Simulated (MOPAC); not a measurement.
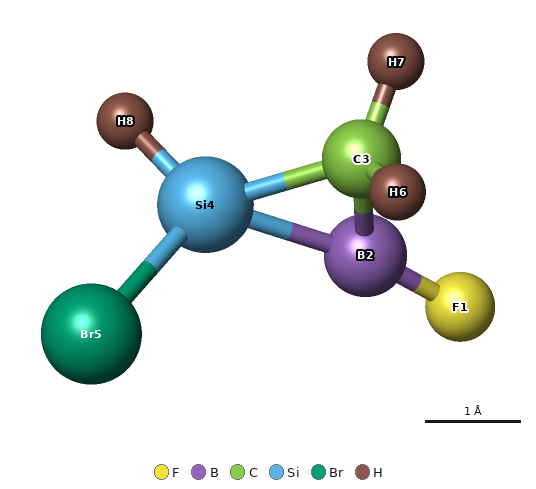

Fig. 1: The input geometry (ball-and-stick view, seen at a tilt; atoms are numbered from 1 in the order of the input). Bond lengths as drawn: Br–Si 2.20 Å, B–C 1.57 Å, B–F 1.29 Å, B–Si 1.87 Å, C–H 1.10 Å, C–Si 1.81 Å and H–Si 1.37 Å.

Frequency calculation, with input and output: CH$_{3}$BBrFSi (part 1 of 2)

CH$_{3}$BBrFSi, SMILES FB1C[SiH]1Br, computed with MNDO, closed shell (MOPAC 23.2.5).

The geometry was optimised with MNDO.

## Output
```
MOPAC v23.2.5
MNDO CALCULATION RESULTS

 *  MNDO       - The MNDO Hamiltonian to be used
 *  SINGLET    - SPIN STATE DEFINED AS A SINGLET
 *  FORCE      - FORCE CALCULATION SPECIFIED
 *  THREADS=1  - MULTI-THREADING NOT USED
 *  AUX        - OUTPUT AUXILIARY INFORMATION
 *  THERMO     - THERMODYNAMIC QUANTITIES TO BE CALCULATED
force thermo(200,600,200) singlet mndo aux(precision=6) threads=1
 frequencies of CH3BBrFSi
 FB1C[SiH]1Br
   ATOM   CHEMICAL          X               Y               Z
  NUMBER   SYMBOL      (ANGSTROMS)     (ANGSTROMS)     (ANGSTROMS)

     1       F         -0.83742700  *  -1.14304600  *   2.04242100  *
     2       B         -0.53007600  *  -0.65958000  *   0.89145700  *
     3       C          0.65790900  *   0.27186900  *   0.45733300  *
     4      Si         -0.45090100  *  -0.15939300  *  -0.90713400  *
     5      Br         -1.81346200  *   1.39107200  *  -1.67719900  *
     6       H          0.67856700  *   1.29071800  *   0.87001200  *
     7       H          1.68097800  *  -0.12886600  *   0.48052700  *
     8       H         -0.05583400  *  -0.94387900  *  -1.95405400  *

          CARTESIAN COORDINATES

    NO.       ATOM           X           Y           Z

     1         F         -0.8374     -1.1430      2.0424
     2         B         -0.5301     -0.6596      0.8915
     3         C          0.6579      0.2719      0.4573
     4        Si         -0.4509     -0.1594     -0.9071
     5        Br         -1.8135      1.3911     -1.6772
     6         H          0.6786      1.2907      0.8700
     7         H          1.6810     -0.1289      0.4805
     8         H         -0.0558     -0.9439     -1.9541

           Empirical Formula: C H3 F B Si Br  =     8 atoms

      MOLECULAR POINT GROUP   :   C1

 SINGLET STATE CALCULATION

      RHF CALCULATION, NO. OF DOUBLY OCCUPIED LEVELS = 14

          HEAT OF FORMATION =     -73.297155 KCALS/MOLE

          CARTESIAN COORDINATE DERIVATIVES

   NUMBER  ATOM         X            Y            Z

     1       F     -0.010460     0.017456    -0.001534
     2       B      0.004054    -0.008744     0.009419
     3       C     -0.001187    -0.011616    -0.016220
     4      Si      0.002086    -0.003744    -0.006456
     5      Br      0.000296     0.003295    -0.013258
     6       H      0.005357     0.000606     0.002593
     7       H     -0.007351    -0.007913     0.006294
     8       H      0.007205     0.010659     0.019162

 DIPOLE           X         Y         Z       TOTAL
 POINT-CHG.     1.513    -1.241     2.375     3.077
 HYBRID        -0.823     1.343     0.059     1.577
 SUM            0.689     0.102     2.434     2.532

          GRADIENT NORM =   0.04437

          MOLECULAR WEIGHT =  152.83

          ROTATIONAL CONSTANTS IN CM(-1)

          A =    0.21861121   B =    0.03620716   C =    0.03377241

           PRINCIPAL MOMENTS OF INERTIA IN UNITS OF 10**(-40)*GRAM-CM**2

          A =      128.0481   B =      773.1275   C =      828.8645

          ORIENTATION OF MOLECULE IN FORCE CALCULATION

    NO.       ATOM         X         Y         Z

     1          F      -3.0161    0.5498    0.9851
     2          B      -1.7305    0.5498    0.9851
     3          C      -0.7075    1.7419    0.9851
     4         Si       0.0867    0.1152    0.9650
     5         Br       1.0334   -0.5631   -0.9051
     6          H      -0.6889    2.3923    0.0988
     7          H      -0.6344    2.3771    1.8789
     8          H       0.8234   -0.3549    2.0156

    FIRST DERIVATIVES WILL BE USED IN THE CALCULATION OF SECOND DERIVATIVES

          ESTIMATED TIME TO COMPLETE CALCULATION =        0.38 SECONDS

    FOR POINT-GROUP C1   THERE ARE   1 UNIQUE SYMMETRY FUNCTIONS.

 STEP:   1 TIME =     0.01 SECS, INTEGRAL =      0.01 TIME LEFT: 172799.99
 STEP:   2 TIME =     0.00 SECS, INTEGRAL =      0.01 TIME LEFT: 172799.99
 STEP:   3 TIME =     0.00 SECS, INTEGRAL =      0.01 TIME LEFT: 172799.99
 STEP:   4 TIME =     0.01 SECS, INTEGRAL =      0.02 TIME LEFT: 172799.98
 STEP:   5 TIME =     0.01 SECS, INTEGRAL =      0.02 TIME LEFT: 172799.98
 STEP:   6 TIME =     0.01 SECS, INTEGRAL =      0.03 TIME LEFT: 172799.97
 STEP:   7 TIME =     0.01 SECS, INTEGRAL =      0.04 TIME LEFT: 172799.96
 STEP:   8 TIME =     0.01 SECS, INTEGRAL =      0.05 TIME LEFT: 172799.95
 STEP:   9 TIME =     0.01 SECS, INTEGRAL =      0.05 TIME LEFT: 172799.95
 STEP:  10 TIME =     0.01 SECS, INTEGRAL =      0.06 TIME LEFT: 172799.94
 STEP:  11 TIME =     0.00 SECS, INTEGRAL =      0.06 TIME LEFT: 172799.94
 STEP:  12 TIME =     0.00 SECS, INTEGRAL =      0.06 TIME LEFT: 172799.94
 STEP:  13 TIME =     0.01 SECS, INTEGRAL =      0.07 TIME LEFT: 172799.93
 STEP:  14 TIME =     0.01 SECS, INTEGRAL =      0.08 TIME LEFT: 172799.92
 STEP:  15 TIME =     0.00 SECS, INTEGRAL =      0.08 TIME LEFT: 172799.92
 STEP:  16 TIME =     0.00 SECS, INTEGRAL =      0.08 TIME LEFT: 172799.92
 STEP:  17 TIME =     0.00 SECS, INTEGRAL =      0.08 TIME LEFT: 172799.92
 STEP:  18 TIME =     0.01 SECS, INTEGRAL =      0.09 TIME LEFT: 172799.91
 STEP:  19 TIME =     0.01 SECS, INTEGRAL =      0.09 TIME LEFT: 172799.91
 STEP:  20 TIME =     0.00 SECS, INTEGRAL =      0.09 TIME LEFT: 172799.91
 STEP:  21 TIME =     0.00 SECS, INTEGRAL =      0.09 TIME LEFT: 172799.91
 STEP:  22 TIME =     0.01 SECS, INTEGRAL =      0.10 TIME LEFT: 172799.90
 STEP:  23 TIME =     0.01 SECS, INTEGRAL =      0.11 TIME LEFT: 172799.89
 STEP:  24 TIME =     0.00 SECS, INTEGRAL =      0.11 TIME LEFT: 172799.89

(To convert to Hartree/Bohr^2, multiply by (10^(-21) x N x a0^2)/(4.184 x 627.51) =  0.0642)

           FORCE MATRIX IN MILLIDYNES/ANGSTROM

                  F  1       B  2       C  3      Si  4      Br  5       H  6
 ------------------------------------------------------------------------------
     F    1  12.567077
     B    2  11.907704  16.435943
     C    3   0.821349   3.611930  13.092806
    Si    4   0.240402   2.769572   2.787755   8.271066
    Br    5   0.041207   0.139647   0.176169   2.242389   2.538014
     H    6   0.046558   0.440830   5.547684   0.356107   0.019723   6.228308
     H    7   0.046756   0.420725   5.557952   0.377770   0.019265   0.620053
     H    8   0.058304   0.164377   0.199743   3.183172   0.186643   0.026378

                  H  7       H  8
 ------------------------------
     H    7   6.235011
     H    8   0.026387   3.312446

          HEAT OF FORMATION =     -73.297155 KCALS/MOLE

          ZERO POINT ENERGY      28.762 KCAL/MOL

           NORMAL COORDINATE ANALYSIS (Total motion = 1 Angstrom)

   Root No.       1         2         3         4         5         6         7         8

                 1 A       2 A       3 A       4 A       5 A       6 A       7 A       8 A

                  85.7     169.3     321.9     371.2     421.3     577.0     625.4     698.3

           1   -0.0874   -0.0179   -0.0463    0.0301   -0.0244   -0.0603    0.0654    0.0049
           2    0.0889   -0.0150    0.0733   -0.0778   -0.0401   -0.0211    0.0225    0.0043
           3    0.1919   -0.0084   -0.0502   -0.0478    0.0130    0.0043    0.0045   -0.0016
           4   -0.0867   -0.0176   -0.0412    0.0249   -0.0221   -0.0465    0.0474    0.0058
           5    0.0254    0.0184   -0.0620    0.1123    0.0941    0.0608   -0.0205    0.0440
           6    0.0056    0.0201    0.1664    0.1760   -0.0391   -0.0138   -0.0074   -0.0054
           7   -0.0360   -0.0493   -0.0528    0.0572   -0.0091    0.0477   -0.0524   -0.0562
           8   -0.0187    0.0483   -0.0500    0.0702    0.0702   -0.0200    0.0158    0.0331
           9   -0.0585    0.1474   -0.0094   -0.0149    0.0157   -0.0176   -0.0291    0.0397
          10   -0.0985   -0.0047    0.0286   -0.0726   -0.0351    0.0208   -0.0460    0.0160
          11   -0.0471    0.0696    0.0087   -0.0329    0.0079   -0.0142   -0.0265   -0.0349
          12   -0.0772   -0.0486    0.0414   -0.0317    0.1426   -0.0016    0.0134   -0.0137
          13    0.0749    0.0174    0.0145    0.0038    0.0232   -0.0003    0.0023   -0.0006
          14   -0.0035   -0.0324   -0.0053    0.0027   -0.0177    0.0017    0.0001    0.0004
          15   -0.0077   -0.0112   -0.0221    0.0031   -0.0513    0.0027   -0.0031    0.0048
          16   -0.0531   -0.0958   -0.2174   -0.0895    0.1737    0.1541   -0.0638    0.0398
          17   -0.0515    0.1824   -0.1132    0.0141   -0.0118    0.0911    0.1727   -0.1342
          18   -0.0840    0.2465   -0.0619   -0.0605   -0.0418    0.0723    0.0959   -0.0912
          19    0.0306   -0.0380    0.0511    0.3242   -0.1429    0.0742   -0.1152   -0.2040
          20    0.0119   -0.0849    0.0246    0.1112    0.1473   -0.1417   -0.1406    0.2027
          21   -0.0863    0.2425   -0.0714   -0.0690   -0.0298    0.0750    0.0968   -0.0779
          22   -0.1652    0.0012    0.1672   -0.0303   -0.0891    0.2791    0.1599    0.2808
          23   -0.0936    0.0416    0.1463    0.0019   -0.0396    0.2908    0.3046   -0.0724
          24   -0.0492   -0.0631    0.0036   -0.0421    0.1536   -0.0431    0.0177   -0.2159

   Root No.       9        10        11        12        13        14        15        16

                 9 A      10 A      11 A      12 A      13 A      14 A      15 A      16 A

                 720.0     760.4     832.8    1073.9    1120.0    1419.8    1853.4    2392.7

           1   -0.0156   -0.0012   -0.0002   -0.0504    0.0164    0.0073   -0.2467   -0.0009
           2   -0.0005    0.0011   -0.0003    0.0059    0.0046   -0.0010    0.0035    0.0003
           3   -0.0002    0.0041    0.0060    0.0003    0.0002   -0.0000    0.0001   -0.0001
           4   -0.0053    0.0014   -0.0009   -0.0077    0.0007   -0.0033    0.5413    0.0022
           5    0.0537    0.0315   -0.0085   -0.1570   -0.0140    0.0160    0.0243   -0.0010
           6    0.0224   -0.0472   -0.0553   -0.0019   -0.0019    0.0004   -0.0007   -0.0004
           7   -0.0645   -0.0255    0.0066    0.0511   -0.1052   -0.0119   -0.0416    0.0000
           8    0.0451    0.0076    0.0036    0.1648    0.0053   -0.0750   -0.0522   -0.0002
           9   -0.0600    0.0460   -0.0027    0.0042    0.0036   -0.0007    0.0005   -0.0001
          10    0.0548    0.0228   -0.0122    0.0086    0.0033   -0.0001   -0.0255   -0.0189
          11   -0.0372   -0.0282    0.0086   -0.0348    0.0039    0.0021    0.0121    0.0124
          12    0.0031   -0.0078    0.0257   -0.0034    0.0006   -0.0002    0.0017   -0.0254
          13   -0.0016   -0.0017    0.0009   -0.0002    0.0001   -0.0000    0.0001    0.0000
          14    0.0010    0.0008   -0.0006    0.0006   -0.0001   -0.0000   -0.0001   -0.0000
          15    0.0018   -0.0002   -0.0002    0.0005   -0.0001    0.0000   -0.0002   -0.0002
          16   -0.1307   -0.2357   -0.2851    0.0950    0.4152    0.0346    0.0338   -0.0003
          17    0.2486   -0.1058    0.0400    0.2183   -0.0442    0.3430   -0.0200    0.0003
          18    0.1013   -0.0526    0.0158    0.0497   -0.0185    0.2840    0.0127   -0.0018
          19   -0.0241    0.1707    0.2873    0.0697    0.4226    0.0165    0.0287   -0.0002
          20   -0.1666    0.1173   -0.0252    0.2384   -0.0406    0.3451   -0.0211    0.0001
          21    0.0997   -0.0583   -0.0068   -0.0544   -0.0106   -0.2787   -0.0179   -0.0015
          22   -0.1289   -0.1244    0.1996    0.0340    0.0007   -0.0061   -0.0206    0.5180
          23   -0.2249    0.2603   -0.1553    0.0736   -0.0143   -0.0042    0.0081   -0.3339
          24    0.0496    0.2282   -0.1999    0.0261   -0.0054    0.0014   -0.0273    0.7344

   Root No.      17        18

                17 A      18 A

                3310.8    3365.8

           1   -0.0000    0.0003
           2    0.0000   -0.0000
           3   -0.0001   -0.0000
           4    0.0002   -0.0008
           5    0.0002   -0.0015
           6   -0.0011   -0.0000
           7   -0.0019   -0.0032
           8    0.0013   -0.0428
           9   -0.0599   -0.0016
          10   -0.0000   -0.0000
          11    0.0000   -0.0002
          12   -0.0004   -0.0000
          13   -0.0000   -0.0000
          14    0.0000    0.0000
          15    0.0000    0.0000
          16   -0.0121    0.0091
          17   -0.2960    0.2632
          18    0.3765   -0.3857
          19    0.0336    0.0341
          20    0.2781    0.2687
          21    0.3628    0.4048
          22    0.0006   -0.0008
          23   -0.0005   -0.0002
          24    0.0005    0.0001

           MASS-WEIGHTED COORDINATE ANALYSIS (NORMAL COORDINATES)

   Root No.       1         2         3         4         5         6         7         8

                 1 A       2 A       3 A       4 A       5 A       6 A       7 A       8 A

                  85.7     169.3     321.9     371.2     421.3     577.0     625.4     698.3

           1   -0.2591   -0.0852   -0.2166    0.1248   -0.0961   -0.3999    0.4212    0.0345
           2    0.2635   -0.0711    0.3431   -0.3229   -0.1581   -0.1399    0.1448    0.0302
           3    0.5691   -0.0400   -0.2349   -0.1983    0.0513    0.0286    0.0288   -0.0112
           4   -0.1940   -0.0630   -0.1453    0.0779   -0.0657   -0.2324    0.2303    0.0306
           5    0.0569    0.0659   -0.2187    0.3518    0.2801    0.3040   -0.0997    0.2318
           6    0.0124    0.0723    0.5871    0.5513   -0.1164   -0.0689   -0.0358   -0.0282
           7   -0.0848   -0.1863   -0.1962    0.1890   -0.0285    0.2514   -0.2681   -0.3117
           8   -0.0441    0.1827   -0.1860    0.2317    0.2202   -0.1052    0.0810    0.1834
           9   -0.1379    0.5573   -0.0349   -0.0491    0.0493   -0.0925   -0.1488    0.2201
          10   -0.3551   -0.0271    0.1625   -0.3668   -0.1682    0.1678   -0.3604    0.1353
          11   -0.1699    0.4024    0.0495   -0.1663    0.0377   -0.1141   -0.2074   -0.2963
          12   -0.2784   -0.2809    0.2356   -0.1602    0.6840   -0.0127    0.1052   -0.1163
          13    0.4555    0.1693    0.1387    0.0327    0.1878   -0.0035    0.0307   -0.0085
          14   -0.0214   -0.3161   -0.0511    0.0232   -0.1435    0.0237    0.0015    0.0053
          15   -0.0467   -0.1090   -0.2119    0.0264   -0.4152    0.0369   -0.0406    0.0689
          16   -0.0363   -0.1050   -0.2343   -0.0856    0.1578    0.2353   -0.0947    0.0640
          17   -0.0352    0.1999   -0.1220    0.0135   -0.0107    0.1391    0.2562   -0.2157
          18   -0.0574    0.2701   -0.0667   -0.0579   -0.0380    0.1103    0.1422   -0.1466
          19    0.0209   -0.0417    0.0550    0.3101   -0.1299    0.1132   -0.1709   -0.3277
          20    0.0081   -0.0930    0.0265    0.1064    0.1339   -0.2163   -0.2086    0.3257
          21   -0.0590    0.2657   -0.0770   -0.0660   -0.0270    0.1144    0.1436   -0.1252
          22   -0.1128    0.0013    0.1801   -0.0290   -0.0810    0.4260    0.2373    0.4512
          23   -0.0640    0.0456    0.1576    0.0018   -0.0360    0.4439    0.4519   -0.1163
          24   -0.0336   -0.0691    0.0039   -0.0403    0.1396   -0.0657    0.0263   -0.3468

   Root No.       9        10        11        12        13        14        15        16

                 9 A      10 A      11 A      12 A      13 A      14 A      15 A      16 A

                 720.0     760.4     832.8    1073.9    1120.0    1419.8    1853.4    2392.7
```

The MOPAC run behind this (8 atoms in its input) took 0.2 s on one thread of Arm Neoverse N1. Command: `mopac job.mop`. The host was shared, so the time is rough.
